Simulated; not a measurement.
# One crystal, many levels of theory: WSi2N4/WSi2N4 (MoSi2N4 type bilayer)

Aim: the gap of WSi2N4/WSi2N4 (MoSi2N4 type bilayer) at several levels of theory on one structure, with the time that each takes.

Calculated with an electronic-structure code; density functionals, hybrids and G0W0, plane waves, PAW.

### 1. Set-up

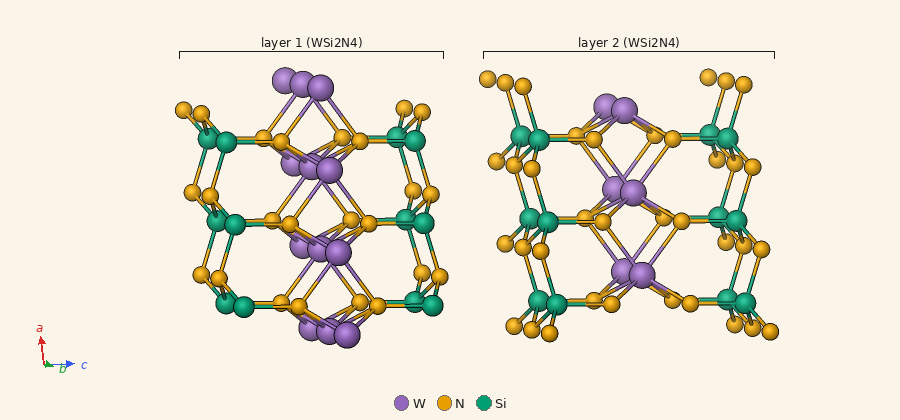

Start, viewed from the side, with the c axis across the page; tungsten purple, nitrogen orange, silicon teal. 3×2×1 cells are drawn. Bonds to atoms that aren't drawn are left out. Some periodic images of atoms are drawn too.

The cell holds 14 atoms: 2 W, 8 N and 4 Si. Cell: a = 2.883 Å, b = 2.883 Å, c = 56.900 Å, α = 90.0°, β = 90.0°, γ = 120.0°. It derives from N4Si2W1. Regions: layer 1 (WSi2N4), 7 atoms (1 W, 4 N and 2 Si); layer 2 (WSi2N4), 7 atoms (1 W, 4 N and 2 Si). Vacuum lies along c.

Coordinates:

```xyz
14
Lattice="2.8826 0.0000 0.0000 -1.4413 2.4964 0.0000 0.0000 0.0000 56.9000" Properties=species:S:1:pos:R:3
W     0.0000    0.0000   23.5179
N     0.0000    1.6643   24.7595
N     0.0000    1.6643   22.2751
Si    0.0000    1.6643   26.4929
Si    0.0000    1.6643   20.5401
N     1.4413    0.8321   26.9967
N     1.4413    0.8321   20.0321
W     1.4413    0.8321   33.3821
N     0.0000    1.6643   34.6249
N     0.0000    1.6643   32.1405
Si    0.0000    1.6643   36.3599
Si    0.0000    1.6643   30.4071
N     0.0000    0.0000   36.8679
N     0.0000    0.0000   29.9033
```

The structure was relaxed with PBEsol-D3(BJ). At the settings of the band run the largest force is still 0.09 eV/Å. The runs that relaxed it are not among those shown. Spin-orbit coupling is left out unless a step names it. The Coulomb interaction is cut off across the vacuum.

The logs state that the PAW files were generated under PBE.

### 2. PBEsol on the 9×9×1 mesh

Levels along a band path and on the mesh show where this functional puts the band edges.

This step: DFT, PBEsol, plane waves, PAW; PAW set soft_1.

File input.yaml:

```yaml
crystal:
  lattice:
    - [2.8825925047, 0.0, 0.0]
    - [-1.4412962523, 2.4963983378, 0.0]
    - [0.0, 0.0, 56.9]
  atoms:
    - { symbol: W, position: [0.0, 0.0, 0.4133203399] }
    - { symbol: "N", position: [0.3333333333, 0.6666666667, 0.4351404233] }
    - { symbol: "N", position: [0.3333333333, 0.6666666667, 0.3914787522] }
    - { symbol: Si, position: [0.3333333333, 0.6666666667, 0.4656037339] }
    - { symbol: Si, position: [0.3333333333, 0.6666666667, 0.3609861213] }
    - { symbol: "N", position: [0.6666666667, 0.3333333333, 0.4744589381] }
    - { symbol: "N", position: [0.6666666667, 0.3333333333, 0.352058323] }
    - { symbol: W, position: [0.6666666667, 0.3333333333, 0.5866796601] }
    - { symbol: "N", position: [0.3333333333, 0.6666666667, 0.6085212478] }
    - { symbol: "N", position: [0.3333333333, 0.6666666667, 0.5648595767] }
    - { symbol: Si, position: [0.3333333333, 0.6666666667, 0.6390138787] }
    - { symbol: Si, position: [0.3333333333, 0.6666666667, 0.5343962661] }
    - { symbol: "N", position: [0.0, 0.0, 0.647941677] }
    - { symbol: "N", position: [0.0, 0.0, 0.5255410619] }
  periodic: [true, true, false]
kpoints:
  mp_grid: { grid: [9, 9, 1] }
  band_path:
    path:
      - [0, 0, 0]
      - [0.5, 0, 0]
      - [0.3333333333333, 0.3333333333333, 0]
      - [0, 0, 0]
    npoints: 10
hamiltonian:
  xc: pbesol
  pseudopotentials: { kind: paw, paw: { folder: soft_1 }, xc_functional: pbe }
scf:
  occupations: { method: fermi_dirac, width: 0.02 }
  n_extra_bands: 8
output:
  eigenvalues: true
  forces: true
  stress: true
  write_density: true
  write_potential: true
  elf: true
  volumetric_format: npy
```

Started as:

```sh
$ dft run input.yaml --threads 3 --pin off --max-ram 92160MiB --backend cuda --events-out ev --progress --plain --runs-dir out --devices 1 --max-vram 13GiB
```

Numbers of over 12 decimals in the logs are rounded to 6 here.

Output:

```text
scf.n_extra_bands = 8 over 42 filled bands (N_el = 84.0): the run solves 50 bands
GPUs: using 1 of 1 available (devices: 1).
Engine: dft, x86_64-unknown-linux-gnu
Pseudopotentials: kind: paw
Pseudopotential: W, paw, valence charge 14, recommended cutoff 420 eV (normal), soft_1/W.paw
Pseudopotential: N, paw, valence charge 5, recommended cutoff 420 eV (normal), soft_1/N.paw
Pseudopotential: Si, paw, valence charge 4, recommended cutoff 420 eV (normal), soft_1/Si.paw
Functional definition: PBEsol
  exchange = pbesol_x
  correlation = pbesol_c
device memory: the entry about to start is reckoned to put 5.8 GiB on a device that reports 42.9 GiB free (of which the cap on the GPU budget leaves the run 13.0 GiB)
GPU FFT provider: cuFFT
GPU libraries: cuBLAS 13.8.2, cuFFT 12.4.0, cuSOLVER 12.3.4
Crystal: 14 atoms, lattice volume = 409.458 Å³
Basis set: ecut = 420 eV, 7991 PW (Γ), exchange–correlation on 40×40×768 points (8 copies of the dense FFT grid, shifted against one another)
Bands: 50, of which v1, the nominal top of the filled ones, is band 42 counted from 1 (41 counted from 0)
Symmetry: 12 space group operations
Space group: P-3m1 (ITA 164), of the structure as read, at distance tolerance 7.4e-5 Å
k-points: 12 of 81
Non-local potential: W, projectors of the file, l = 0: 3, l = 1: 2, l = 2: 2, l = 3: 1
Non-local potential: N, projectors of the file, l = 0: 2, l = 1: 2, l = 2: 1
Non-local potential: Si, projectors of the file, l = 0: 2, l = 1: 2, l = 2: 1
PAW form: soft (Blöchl's): semilocal exchange-correlation on the pseudo side does not see the compensation charge
PAW frozen core: W, regenerated for the run's functional, and the local potential with it (the file was generated under x = pbe(κ = 0.804, μ = 0.219515), c = pbe(β = 0.066725))
PAW frozen core: N, regenerated for the run's functional, and the local potential with it (the file was generated under x = pbe(κ = 0.804, μ = 0.219515), c = pbe(β = 0.066725))
PAW frozen core: Si, regenerated for the run's functional, and the local potential with it (the file was generated under x = pbe(κ = 0.804, μ = 0.219515), c = pbe(β = 0.066725))
PAW one-centre angular grid: W, 590 points (default); XC on 64 Gauss nodes
PAW one-centre angular grid: N, 110 points (default); XC on 64 Gauss nodes
PAW one-centre angular grid: Si, 110 points (default); XC on 64 Gauss nodes
Initial density: superposition of atomic densities (neutral atoms: chi_scale 0, normalization atom)
Initial wavefunctions: pseudopotential atomic-orbital guess
GPU buffer pool allocated for 153600 grid points (all kernels)
GPU transforms: local potential and band sums: pruned to the plane-wave sphere, on 20×20×384
Functional: x = pbesol(κ = 0.804, μ = 0.123457), c = pbesol(β = 0.046)
SCF iter   1: F=—  HF=-26058.045072 eV  |F-HF|=—  |Δ(HF+E_count)|=         —  Δρ=1.03e-1  dr2=4.73e1  ethr=3.10e-3  ⟨swp⟩=14.8  Hψ=4880  notcnv=0
preconditioner: auto → Resta (q_TF=auto, 2.095 Å⁻¹)  ε∞=2.4  [insulator: Δε(μ)=2.377 eV  Ē_g=12.983 eV  σ=0.020 eV  W_gap=1.00  n_scr=36 (ndim 8)  ℏωp=15.1 eV  f_vac=0.641  D(μ)=0.00/eV (n_scr^D=0)  ε∞_Penn≈2.4  vacuum switching on, ρ_ref=1.2e-2 e/Å³]
SCF iter   2: F=—  HF=-26045.501481 eV  |F-HF|=—  |Δ(HF+E_count)|=    1.25e1  Δρ=4.14e-2  dr2=7.25e0  ethr=3.10e-3  ⟨swp⟩=6.0  Hψ=2299  notcnv=0  defer=30
SCF iter   3: F=—  HF=-26044.280142 eV  |F-HF|=—  |Δ(HF+E_count)|=    1.22e0  Δρ=1.80e-2  dr2=9.00e-1  ethr=3.10e-3  ⟨swp⟩=4.8  Hψ=1513  notcnv=0  defer=30
SCF iter   4: F=—  HF=-26044.127581 eV  |F-HF|=—  |Δ(HF+E_count)|=   1.53e-1  Δρ=7.26e-3  dr2=1.47e-1  ethr=1.07e-3  ⟨swp⟩=3.6  Hψ=1179  notcnv=0  defer=30
SCF iter   5: F=—  HF=-26044.110404 eV  |F-HF|=—  |Δ(HF+E_count)|=   1.72e-2  Δρ=1.12e-3  dr2=1.01e-2  ethr=1.75e-4  ⟨swp⟩=4.2  Hψ=1448  notcnv=0  defer=30
SCF iter   6: F=—  HF=-26044.109998 eV  |F-HF|=—  |Δ(HF+E_count)|=   4.06e-4  Δρ=5.01e-4  dr2=1.49e-3  ethr=1.20e-5  ⟨swp⟩=5.2  Hψ=1500  notcnv=0  defer=30
SCF iter   7: F=—  HF=-26044.110319 eV  |F-HF|=—  |Δ(HF+E_count)|=   3.21e-4  Δρ=3.24e-4  dr2=1.61e-3  ethr=1.78e-6  ⟨swp⟩=4.0  Hψ=1495  notcnv=0  defer=30
SCF iter   8: F=—  HF=-26044.110242 eV  |F-HF|=—  |Δ(HF+E_count)|=   7.70e-5  Δρ=1.07e-4  dr2=9.30e-5  ethr=1.78e-6  ⟨swp⟩=2.8  Hψ=852  notcnv=0  defer=30
SCF iter   9: F=—  HF=-26044.110515 eV  |F-HF|=—  |Δ(HF+E_count)|=   2.73e-4  Δρ=4.52e-5  dr2=1.74e-5  ethr=1.11e-7  ⟨swp⟩=3.3  Hψ=1372  notcnv=0  defer=30
SCF iter  10: F=—  HF=-26044.110514 eV  |F-HF|=—  |Δ(HF+E_count)|=   1.58e-6  Δρ=1.18e-5  dr2=1.08e-6  ethr=2.07e-8  ⟨swp⟩=3.6  Hψ=1294  notcnv=0  defer=30
SCF iter  11: F=—  HF=-26044.110514 eV  |F-HF|=—  |Δ(HF+E_count)|=   1.46e-7  Δρ=4.97e-6  dr2=1.17e-7  ethr=1.29e-9  ⟨swp⟩=3.5  Hψ=1423  notcnv=0  defer=30
SCF iter  12: F=-26044.110514 eV  HF=-26044.110514 eV  |F-HF|=6.98e-10  |Δ(HF+E_count)|=   2.27e-8  Δρ=1.45e-6  dr2=8.43e-9  ethr=1.19e-10  ⟨swp⟩=35.1  Hψ=8679  notcnv=0
SCF 1 converged in 12 iterations: F = -26044.110514 eV  dr2 = 8.43e-9
[...]
device memory: the entry about to start is reckoned to put 4.1 GiB on a device that reports 43.9 GiB free (of which the cap on the GPU budget leaves the run 13.0 GiB)
NSCF: frozen V_eff on 31 k-points
WARN: The output density's exchange-correlation potential varies sharply where the density is thin. Do not read a vacuum level from v_tot or v_xc, or from such a field of the output density. On a cell that repeats whose density bears no net charge and no dipole along the vacuum's axis use v_es (v_loc + v_h of the components); under efield.dipole_correction with no amplitude use v_es + v_field, which holds any externa [...]
SCF converged after 12 iterations
Free energy (F): -26044.110514 eV
Harris-Foulkes:  -26044.110514 eV  (|F-HF|=6.98e-10)
Internal energy: -26044.110514 eV  (E = F + TS)
E sigma→0 (E₀):  -26044.110514 eV
Fermi energy:    -4.137130 eV
--- Per-component energies (eV) ---
  E_band       = -1730.933199
  E_kinetic    = 2076.886751
  E_local      = -711814.985556  (includes V_loc(G=0)·N_el)
  E_nonlocal   = 320.533390
  E_hartree    = 354727.436518
  E_xc         = -1237.822238
  E_vxc        = -1267.975605  (∫ρ·V_xc dr)
  E_paw        = -19881.962701  (= ΣΔE_a)
  E_vpaw       = -500.259446  (= ΣTr[D̂ρ^β])
  E_aug_tail   = 0.007183  (compensation charges beyond the density's cutoff)
  E_ewald      = 349765.001390
  E_core_change = 0.794749  (= ΣΔE_core)
  E_smearing   = -0.000000  (= −TS)
  E_closure    = -0.000000  (closes the sum)
  Σ components = -26044.110514   (vs F -26044.110514, Δ=0.00e0)
--- Forces (eV/Å), atoms counted from 1 ---
  atom   1  W     -0.00000000     0.00000000    -0.03249461
  atom   2  N      0.00000000    -0.00000000     0.00824105
  atom   3  N      0.00000000    -0.00000000    -0.02189990
  atom   4  Si     0.00000000    -0.00000000     0.00009042
  atom   5  Si     0.00000000    -0.00000000    -0.08654281
  atom   6  N      0.00000000     0.00000000     0.00445949
  atom   7  N     -0.00000000     0.00000000    -0.03773204
  atom   8  W      0.00000000    -0.00000000     0.03249461
  atom   9  N     -0.00000000     0.00000000     0.02189990
  atom  10  N     -0.00000000     0.00000000    -0.00824105
  atom  11  Si    -0.00000000     0.00000000     0.08654281
  atom  12  Si     0.00000000     0.00000000    -0.00009042
  atom  13  N      0.00000000    -0.00000000     0.03773204
  atom  14  N      0.00000000    -0.00000000    -0.00445949
  max |Σ_I F_I| component: 2.78e-17 eV/Å
--- 2D stress c σ (N/m, compression-positive) ---
        7.350151      -0.000000       0.000000
       -0.000000       7.350151       0.000000
        0.000000       0.000000       0.000000
  P = ½ c Tr σ = 7.3502 N/m
--- Band table (eV; the first three rows and the last of 12) ---
  k-point 0: bands = [... 38 lower, -8.0536, -7.5518, -5.2150, -5.1181, -2.2190, -2.2190, -2.2181, -2.2181, ... 4 higher]
  k-point 1: bands = [... 38 lower, -7.7860, -7.4905, -5.4900, -5.4519, -2.4551, -2.3645, -2.2160, -2.2150, ... 4 higher]
  k-point 2: bands = [... 38 lower, -7.9225, -7.5751, -6.3027, -6.2862, -2.2791, -2.2071, -2.1172, -2.1160, ... 4 higher]
  k-point 11: bands = [... 38 lower, -7.7708, -7.7708, -5.5304, -5.5304, -3.0887, -3.0887, -0.5249, -0.3327, ... 4 higher]
  ° read free of the cell's end (the report's vacuum.weakly_bound_levels)
```

It took 11 s on 1 × NVIDIA H100 80GB HBM3 (shared by 6 runs) with 3 threads of AMD EPYC 7R13 (Zen 3), shared host; peak memory 1.1 GiB.

This step gave:

* filled bands: 42
* gap: 1.876 eV
* valence top at: Γ
* conduction bottom at: M
* least direct gap: 2.442 eV
* cell height: 56.90 Å
* thickness between outer atoms: 16.84 Å
* ionisation potential (top face): 5.118 eV
* electron affinity (top face): 3.242 eV

Over mesh and path the gap is 1.876 eV, from k = Γ to k = (0.500, 0.000, 0.000). The least direct gap found is 2.442 eV, at k = (0.333, 0.333, 0.000). On the 9×9×1 mesh alone the same run gives 2.000 eV, so that mesh misses an edge of PBEsol: 2.000 − 1.876 = +0.124 eV. The program's warnings for this run: xc potential rough in thin density.

### 3. PBEsol+SOC on the 9×9×1 mesh

This run has two-component orbitals with spin-orbit coupling.

This step: DFT, PBEsol with spin-orbit coupling, plane waves, PAW; PAW set soft_1.

Edit input.yaml of step 2 so:

```diff
@@ -24,14 +24,13 @@
   band_path:
-    path:
-      - [0, 0, 0]
-      - [0.5, 0, 0]
-      - [0.3333333333333, 0.3333333333333, 0]
-      - [0, 0, 0]
-    npoints: 10
+    path: [[0.0, 0.0, 0.0], [0.5, 0.0, 0.0], [0.3333333333, 0.3333333333, 0.0]]
+    npoints: 1
 hamiltonian:
   xc: pbesol
-  pseudopotentials: { kind: paw, paw: { folder: soft_1 }, xc_functional: pbe }
+  pseudopotentials: { kind: paw_fr, paw: { folder: soft_1 }, xc_functional: pbe }
 scf:
-  occupations: { method: fermi_dirac, width: 0.02 }
-  n_extra_bands: 8
+  occupations: { method: fixed }
+  n_extra_bands: 16
+magnetization:
+  noncollinear: true
+  spin_orbit: true
 output:
@@ -40,5 +39 @@
   stress: true
-  write_density: true
-  write_potential: true
-  elf: true
-  volumetric_format: npy
```

Output:

```text
[...]
GPUs: using 1 of 1 available (devices: 1).
[...]
non-collinear run that drives no moment, with spin-orbit: no starting moment large enough to seed its density (crystal.atoms[].spin), no starting occupations that ask for one, no magnetisation constraint and no magnetic field, so the semilocal B_xc is pinned to zero
[...]
GPU FFT provider: cuFFT
GPU libraries: cuBLAS 13.8.2, cuFFT 12.4.0, cuSOLVER 12.3.4
Crystal: 14 atoms, lattice volume = 409.458 Å³
Basis set: ecut = 420 eV, 7991 PW (Γ), exchange–correlation on 40×40×768 points (8 copies of the dense FFT grid, shifted against one another)
Bands: 100, of which v1, the nominal top of the filled ones, is band 84 counted from 1 (83 counted from 0)
Symmetry: 12 space group operations + 12 with time reversal
[...]
k-points: 12 of 81
[...]
atom  12  Si    -0.00000000     0.00000000     0.00295230
  atom  13  N      0.00000000    -0.00000000     0.03826187
  atom  14  N     -0.00000000    -0.00000000    -0.00501833
  max |Σ_I F_I| component: 6.48e-17 eV/Å
--- 2D stress c σ (N/m, compression-positive) ---
        7.150138      -0.000000       0.000000
       -0.000000       7.150138       0.000000
        0.000000       0.000000       0.000000
  P = ½ c Tr σ = 7.1501 N/m
--- Band table (eV; the first three rows and the last of 12) ---
  k-point 0: bands = [... 80 lower, -5.2142, -5.2142, -5.1182, -5.1182, -2.4023, -2.4023, -2.4014, -2.4014, ... 12 higher]
  k-point 1: bands = [... 80 lower, -5.4863, -5.4863, -5.4484, -5.4484, -2.5451, -2.5451, -2.4796, -2.4796, ... 12 higher]
  k-point 2: bands = [... 80 lower, -6.2911, -6.2911, -6.2752, -6.2752, -2.3875, -2.3875, -2.3391, -2.3391, ... 12 higher]
  k-point 11: bands = [... 80 lower, -5.7225, -5.7225, -5.3245, -5.3245, -3.1024, -3.1024, -3.0945, -3.0945, ... 12 higher]
  ° read free of the cell's end (the report's vacuum.weakly_bound_levels)
[key lines of the parts left out:]
SCF converged after 12 iterations
Magnetization: |M| = 0.0000 μB,  M = (+0.0000, +0.0000, +0.0000) μB
Free energy (F): -26092.372580 eV
Fermi energy:    -5.118237 eV
```

It took 12 s on 1 × NVIDIA H100 80GB HBM3 (shared by 6 runs) with 3 threads; peak memory 1.1 GiB.

This step gave:

```yaml
gap: 1.872 eV
valence_top_at: Γ
conduction_bottom_at: M
least_direct_gap: 2.222 eV
cell_height: 56.90 Å
thickness_between_outer_atoms: 16.84 Å
ionisation_potential_top_face: 5.118 eV
electron_affinity_top_face: 3.246 eV
```

Over mesh and listed points the gap is 1.872 eV, from k = Γ to k = (0.500, 0.000, 0.000). The least direct gap found is 2.222 eV, at k = (0.333, 0.333, 0.000). On the 9×9×1 mesh alone the same run gives 1.995 eV, so that mesh misses an edge of PBEsol+SOC: 1.995 − 1.872 = +0.123 eV. PBEsol+SOC against PBEsol: 1.872 − 1.876 = −0.004 eV, with the same mesh, set of files (read in its fully relativistic form for the spin-orbit run) and cutoff, and both edges at the same k points. The spin-orbit run sees mesh and listed points alone, so its gap is an upper bound: the coupling can move an edge off these points, and the change over the zone, its sign included where it is small, is not known.

### 4. HSE06 on the 9×9×1 mesh

HSE06 mixes in a quarter of exact exchange at short range.

This step: DFT, HSE06, plane waves, PAW; PAW set soft_1.

Edit input.yaml of step 3 so:

```diff
@@ -27,13 +27,12 @@
 hamiltonian:
-  xc: pbesol
-  pseudopotentials: { kind: paw_fr, paw: { folder: soft_1 }, xc_functional: pbe }
+  xc: hse06
+  pseudopotentials: { kind: paw, paw: { folder: soft_1 } }
 scf:
   occupations: { method: fixed }
-  n_extra_bands: 16
-magnetization:
-  noncollinear: true
-  spin_orbit: true
+  n_extra_bands: 8
 output:
   eigenvalues: true
-  forces: true
-  stress: true
+  write_density: true
+  write_potential: true
+  elf: true
+  volumetric_format: npy
```

Output:

```text
[...]
GPUs: using 1 of 1 available (devices: 1).
[...]
davidson cushion auto → on  (no smearing: the cushion is to keep the highest requested band from converging to the state above it; pin scf.eigensolver.cushion to override)
[...]
GPU FFT provider: cuFFT
GPU libraries: cuBLAS 13.8.2, cuFFT 12.4.0, cuSOLVER 12.3.4
Crystal: 14 atoms, lattice volume = 409.458 Å³
Basis set: ecut = 420 eV, 7991 PW (Γ)
[...]
k-point 0: bands = [... 38 lower, -8.8529, -8.4437, -5.6282, -5.5409, -1.8014, -1.8014, -1.8004, -1.8004, ... 4 higher]
  k-point 1: bands = [... 38 lower, -8.6582, -8.3806, -5.9561, -5.9199, -2.0195, -1.9378, -1.8014, -1.8004, ... 4 higher]
  k-point 2: bands = [... 38 lower, -8.8216, -8.4748, -6.8380, -6.8239, -1.8503, -1.7822, -1.6957, -1.6944, ... 4 higher]
  k-point 11: bands = [... 38 lower, -8.7030, -8.7030, -5.9449, -5.9449, -2.9127, -2.9127, 0.1183, 0.2995, ... 4 higher]
  the weakly bound empty levels are not read free of the cell's end (exact_exchange)
[key lines of the parts left out:]
Free energy (F): -26403.582965 eV
Fermi energy:    -5.540924 eV
```

Wall time 74 s (1 × NVIDIA H100 80GB HBM3 (shared by 6 runs) with 3 threads); peak memory 2.5 GiB; 2 min of CPU time.

Numbers from this step:

```yaml
gap: 2.628 eV
valence_top_at: Γ
conduction_bottom_at: K
least_direct_gap: 3.032 eV
ionisation_potential_top_face: 5.541 eV
electron_affinity_top_face: 2.913 eV
exact_exchange_fraction: 0.25
```

Over mesh and listed points the gap is 2.628 eV, from k = Γ to k = (0.333, 0.333, 0.000). The least direct gap found is 3.032 eV, at k = (0.333, 0.333, 0.000). HSE06 against PBEsol: 2.628 − 1.876 = +0.752 eV. Mesh, set of files and cutoff are the same, but the conduction bottom lies at another k point, so this need not be the shift of one pair of states. The program's warnings for this run: xc potential rough in thin density.

(Continued in part 2 of 2.)

[Paths, hosts, dates, memory and timing lines, banners, echoed tables and standing remarks are left out of the program output.]

[Logs are printed without paths, hosts, clocks, repeated set-up lines and the standing remarks that a program may print on its own settings, such as how far it seeks lower states.]

[Runs of the session that timed out or met a known fault of the program may be left out.]

[Cells called generated may have been cut or substituted from an entry of the Crystallography Open Database or the Materials Project.]

[Hosts, paths, dates, database ids (printed as entryN), source tags and the programs' standing remarks are cut or masked in the printed files.]
